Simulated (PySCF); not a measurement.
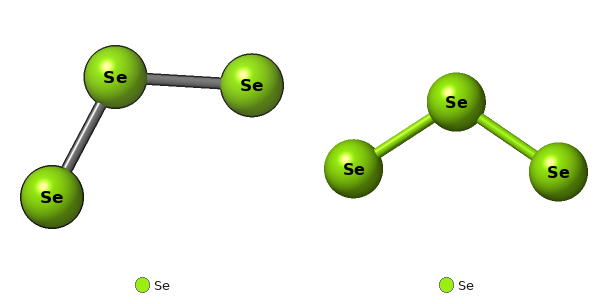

The same structure drawn twice, from different directions.

State: charge −1, doublet.

Count the atoms of each element.

Se₃⁻, 3 atoms: 3 selenium.

Count the bonded pairs by element.

2 Se–Se. Sticks follow a distance rule.

Which point group does it belong to?

C2v.

The parts below concern this one geometry. Atoms keep their numbers from picture to picture. The geometry was computed by an optimisation with PBE0/def2-TZVPD.

Geometry

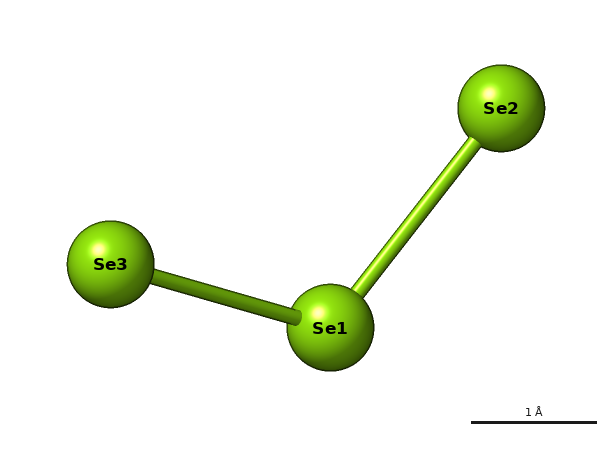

Give the bond lengths.

```
   bond  length (Å)
Se1–Se2       2.270
Se1–Se3       2.270
```

Vibrations

Harmonic vibrations computed with UKS-based PBE0, Se def2-TZVPD; non-relativistic; density fitting (PySCF 2.14.0) at a stationary point of the same level.

How many vibrational modes are there, and where do they lie?

3 modes: 110, 302, 327 cm⁻¹.

Electronic properties

Level of theory: UKS-based PBE0, Se def2-TZVPD; non-relativistic; density fitting (PySCF 2.14.0).

Give the mean static polarisability at this level.

133.4 bohr³.

Estimate the ideal-gas entropy at 298 K (rigid rotor, harmonic).

322.3 J/(mol K).

Give the HOMO energy (Kohn–Sham orbital) at this level.

−1.14 eV.

What is the ⟨S²⟩ of the determinant?

0.755.

Spin distribution

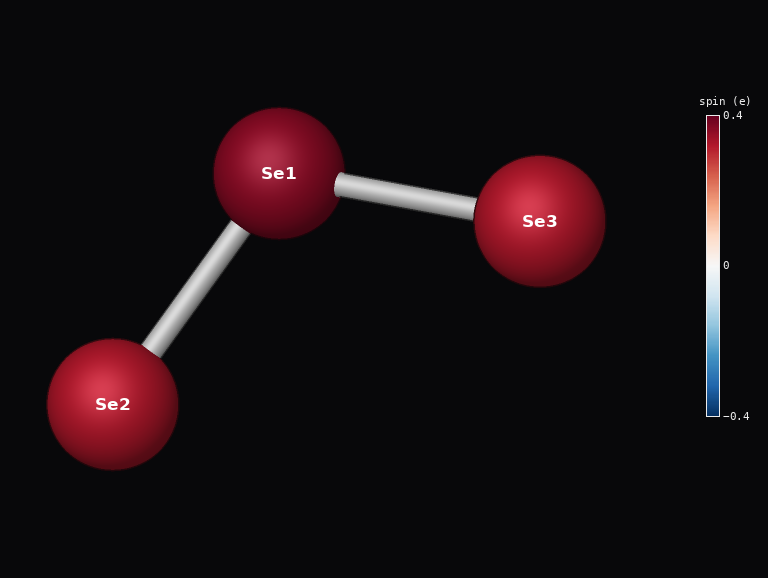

Atoms are coloured by their Mulliken spin populations. Method: UKS-based PBE0, Se def2-TZVPD; non-relativistic; density fitting (PySCF 2.14.0).

Give the Mulliken spin populations atom by atom.

```
atom  value (e)
 Se1       0.36
 Se2       0.32
 Se3       0.32
```

Mulliken values depend strongly on the basis set.

Time and hardware: the PySCF run behind this (3 atoms in its input) took 2.9 min (wall time) on 8 threads (processor not recorded).
